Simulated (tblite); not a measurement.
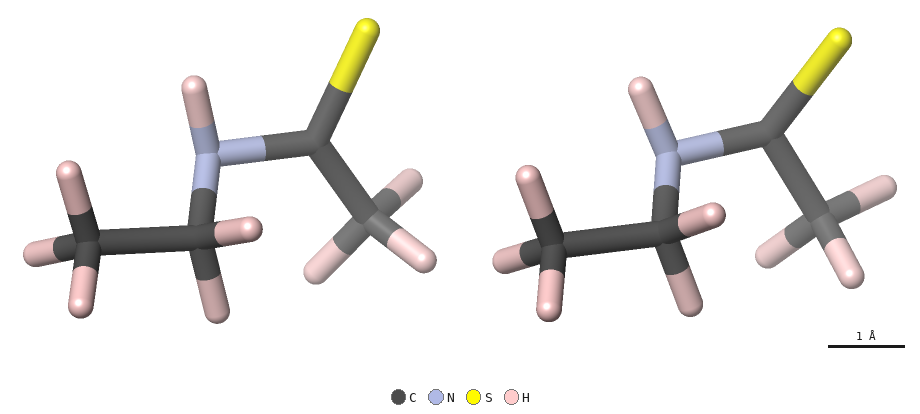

Two geometries of C$_{4}$H$_{9}$NS (charge −1, multiplicity 2), drawn at one scale. One is the start of a relaxation, the other its converged end. The picture is a stick view, seen from a free direction.

Level of theory: GFN2-xTB geometry optimisation, gas phase (tblite 0.8.0). 

Question: Which of the two is the end point?

Answer: The right one is the relaxed one. An H atom moves most after the best rigid fit: 0.48 Å. By element the largest moves are H 0.48 Å, S 0.25 Å, C 0.21 Å, N 0.07 Å. Among the contacts that change: C–N 1.470 → 1.431 Å, C–S 1.691 → 1.716 Å, C–N 1.444 → 1.464 Å, C–H 1.104 → 1.089 Å. Bond angles that change, for instance: N–C–C 122.6° → 115.3°, N–C–S 114.1° → 119.5°, C–N–C 111.2° → 116.0°. The energy falls by 4.60 kcal/mol in 67 geometry steps. The run took 0.27 s on 1 thread of Arm Neoverse V2, with other jobs on the host.
